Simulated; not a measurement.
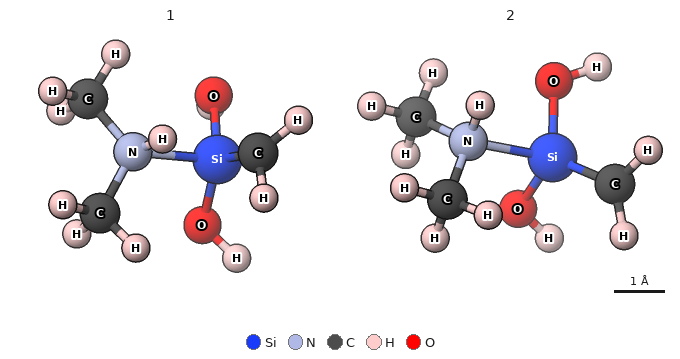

Two geometries of C$_{3}$H$_{11}$NO$_{2}$Si (started from a transition state, displaced along its imaginary mode), drawn at one scale. One is the start of a relaxation, the other its converged end. The picture is a ball-and-stick view, seen at a tilt.

Method: RKS PBE0-D4/def2-TZVP. (force threshold 0.005 eV/Å; at most 200 steps)

Question: Which of the two is the end point?

Answer: Structure 2 is the relaxed one. The largest move after the best rigid fit is that of an H atom, 1.75 Å. By element the largest moves are H 1.75 Å, C 0.82 Å, O 0.62 Å, N 0.23 Å, Si 0.16 Å. Near-neighbour distances that change, for instance: H–N 0.927 → 1.018 Å, N–Si 1.978 → 1.953 Å, O–Si 1.639 → 1.659 Å, C–H 1.066 → 1.084 Å. Among the angles between lasting bonds that change: N–Si–C 89.4° → 116.6°, Si–N–H 78.3° → 101.6°, C–Si–O 130.0° → 119.7°. Among other motions, groups turn about O–Si by about 100°, N–Si by about 45°. After 20 accepted moves (21 points after the start) the energy has fallen by 0.849 eV. The largest force component goes from 6.5 to 0.0046 eV/Å. The line search rejected the trial step at point 3 of the run, counted from 0.

Run time: the PBE0-D4/def2-TZVP run behind this (18 atoms in its input) took 44 s of wall time on one NVIDIA H100 GPU, with 2 threads of AMD EPYC 7R13. The command was `dft run in.yaml --threads 2 --pin off --events-out ev --progress --plain --max-ram 20480MiB --backend cuda --devices 0, --max-vram 18GiB`. The host and GPU were shared, so the time is rough. The program was a development build.
